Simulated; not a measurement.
```yaml
atoms:
  - { symbol: C, position_ang: [-1.7928, 2.2545, -1.1114] }
  - { symbol: C, position_ang: [-0.4996, 1.6552, -1.0703] }
  - { symbol: C, position_ang: [-0.1021, 0.7238, -2.0413] }
  - { symbol: C, position_ang: [1.9083, 0.5011, -1.0436] }
  - { symbol: C, position_ang: [0.4599, 1.9410, -0.0783] }
  - { symbol: Br, position_ang: [0.0662, 3.1685, 1.2844] }
  - { symbol: N, position_ang: [-2.8519, 2.7203, -1.1776] }
  - { symbol: N, position_ang: [1.0920, 0.1498, -2.0302] }
  - { symbol: N, position_ang: [1.6415, 1.3701, -0.0712] }
  - { symbol: H, position_ang: [-0.7935, 0.4500, -2.8456] }
  - { symbol: H, position_ang: [2.8989, 0.0335, -1.0231] }
```

Geometry: PBE0-D3(BJ)/def2-SVP.

All numbers below come from isolated molecule in a Gaussian basis; Kohn-Sham density functional theory, functional PBE0.

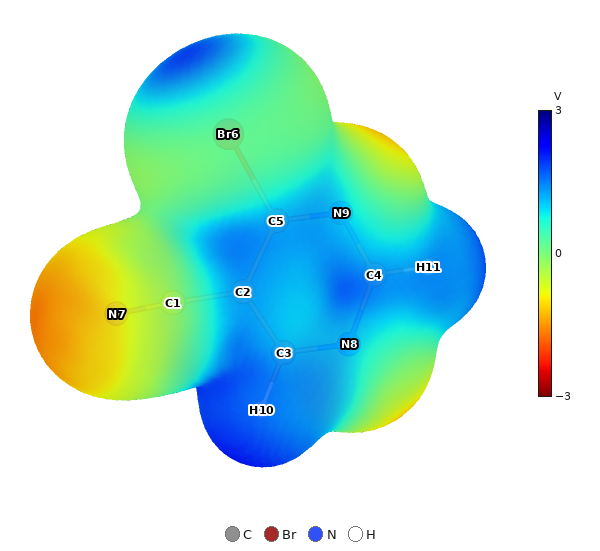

C$_{5}$H$_{2}$BrN$_{3}$ (SMILES N#Cc1cncnc1Br). The molecular electrostatic potential painted on the density surface at 0.004 e/bohr³, seen at a tilt; the colour scale runs from red (negative) to blue (positive).

**Which sites attract a positive test charge, and which a negative one?**

A positive charge is drawn to the negative regions and a negative charge to the positive ones. The most negative region (about −1.6 V) lies over N7, the most positive (about +2.1 V) over H10. Br6 shows a σ-hole: about +1.9 V at the tip opposite its bond, against about 0.0 V on its flanks. N7 is a likely acceptor of a hydrogen bond.

**What dipole moment does the calculation give?**

Its dipole moment is 2.43 D.

Cost: the run behind this (11 atoms in its input) took 16 s of wall time on 2 threads of Intel Xeon at 2.7 GHz. Launch command: `dft run input.yaml --threads 2 --pin off --max-ram 5220MiB --events-out events.jsonl --progress --plain --runs-dir runs`. The host was shared, so the time is rough. The program was a development build.
